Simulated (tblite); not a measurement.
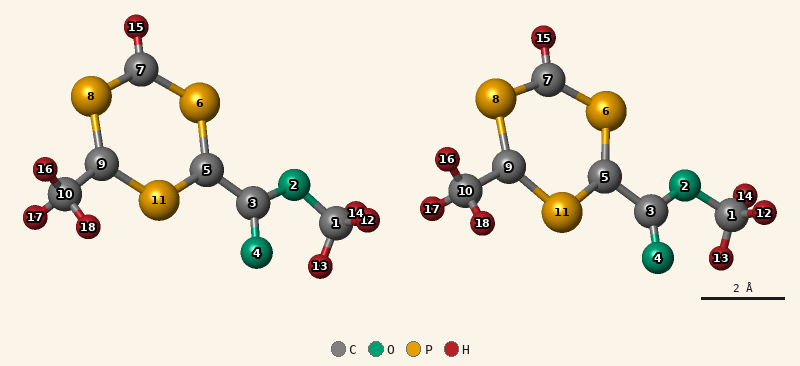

Two geometries of C$_{6}$H$_{7}$O$_{2}$P$_{3}$, drawn at one scale. One is the start of a relaxation, the other its converged end. A ball-and-stick model, seen at a tilt.

Level of theory: tblite, GFN2-xTB geometry optimisation, gas phase. 

Q: Which of the two is the end point?

A: The right one is the relaxed one. The largest move after the best rigid fit is that of H14, 0.50 Å. By element the largest moves are H 0.50 Å, P 0.33 Å, C 0.30 Å, O 0.27 Å. Some distances before and after: O2–P6 3.125 → 2.679 Å, C3–O4 1.276 → 1.210 Å, O2–C3 1.394 → 1.341 Å, C9–C10 1.472 → 1.511 Å. Among the angles between lasting bonds that change: C5–P11–C9 121.2° → 105.0°, P6–C5–P11 122.1° → 136.6°, P8–C9–P11 120.2° → 132.6°. After 48 geometry steps the energy has fallen by 126.2 kJ/mol. The run took 0.46 s on 1 thread of Arm Neoverse V2, on a shared host.
